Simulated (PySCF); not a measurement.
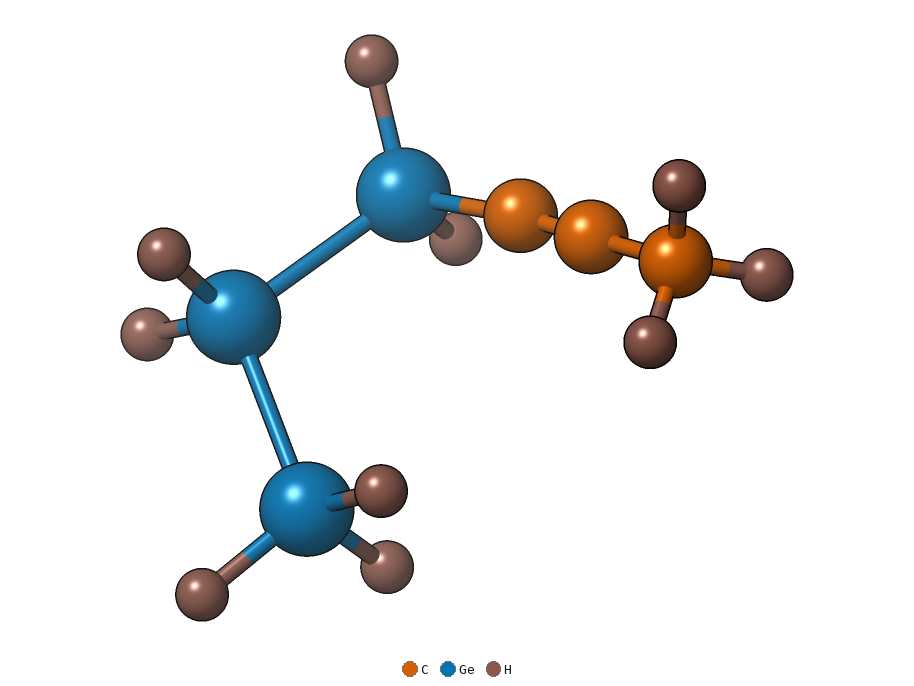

Computed geometry: PBE0-D3(BJ)/def2-SVP optimisation. No frequency run is at hand to confirm it as a minimum.

Draw it as a skeletal formula.

SMILES: CC#[C][GeH2][GeH2][GeH3]

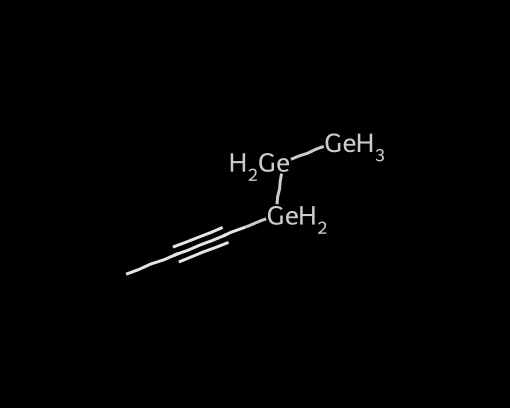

The PBE0-D3(BJ)/def2-SVP geometry optimisation behind this (16 atoms in its input) took 5.5 min (wall time) on one thread of Arm Neoverse V2, with a peak memory of 1.1 GiB. The host was shared with other jobs, which can slow a run.
